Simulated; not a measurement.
Po³⁺ (Z = 84, 81 electrons); electrons: [Xe] 4f14 5d10 6s2 6p1 (high spin). Theory: non-relativistic Kohn-Sham, PBE, spin-polarised, spherical densities, point nucleus (computed with the in-house radial solver).

```
Z 84
configuration [Hg] 6p1
relativity non-relativistic
functional pbe,pbe
spin polarised
nucleus point
```

Wanted: the radial spin density.

The curve integrates to 1 unpaired electron, held by 6p (+1). Its largest value, 0.597 electrons/bohr, lies near r = 2.2 bohr. Regions of the opposite sign hold 0.0033 electrons in all, from the polarisation of filled shells. At the nucleus the spin density is −0.698 bohr⁻³.

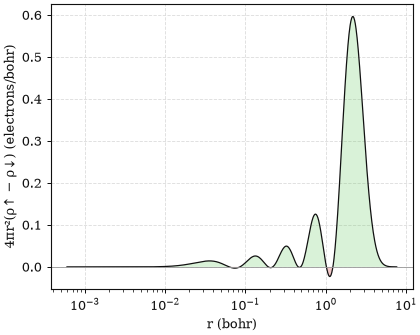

Time and hardware: the run behind this took 0.19 s of wall time on one thread (processor not recorded).
